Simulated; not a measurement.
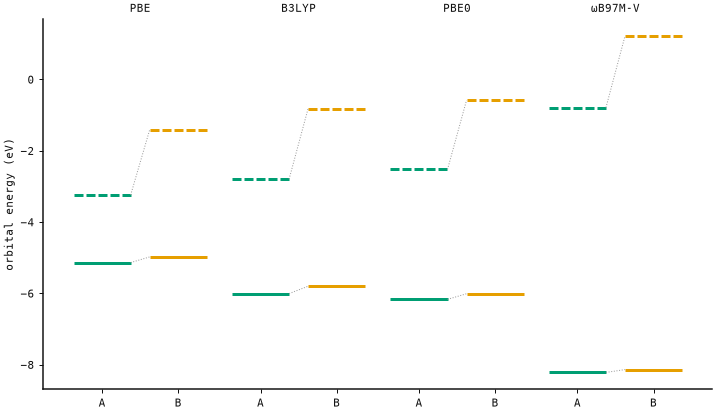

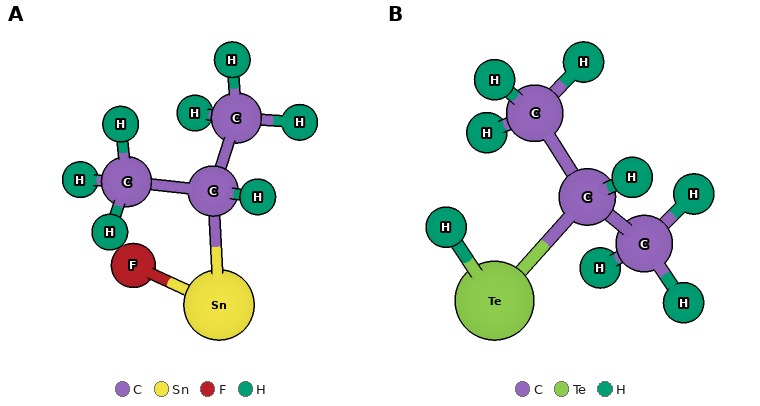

One change: A, C₃H₇FSn (SMILES C[CH](C)[Sn][F]), becomes B, C₃H₈Te (SMILES CC(C)[TeH]). SnF (bound through Sn) on C is replaced by TeH. HOMO (solid) and LUMO (dashed) computed in def2-TZVPP at PBE0-D4/def2-TZVP geometries, both minima by their frequencies, gas phase. Empty levels above zero depend strongly on the basis.

What does the change do to HOMO and LUMO?

Answer. PBE: the HOMO rises by 0.16 eV, the LUMO rises by 1.83 eV, and the separation goes from 1.90 to 3.56 eV. B3LYP: the HOMO rises by 0.21 eV, the LUMO rises by 1.98 eV, and the separation goes from 3.21 to 4.98 eV. PBE0: the HOMO rises by 0.16 eV, the LUMO rises by 1.94 eV, and the separation goes from 3.65 to 5.43 eV. ωB97M-V: the HOMO rises by 0.08 eV, the LUMO rises by 2.00 eV, and the separation goes from 7.43 to 9.35 eV.

Do the functionals agree on the effect?

Answer. They agree on the direction for both levels; the HOMO shift lies between 0.08 and 0.21 eV and the LUMO shift between 1.83 and 2.00 eV, while the separations themselves differ by up to 5.8 eV between functionals.

Caveats: core potentials past krypton; spin-orbit coupling is left out, and with Sn and Te it can shift these values; one conformer of each flexible molecule.
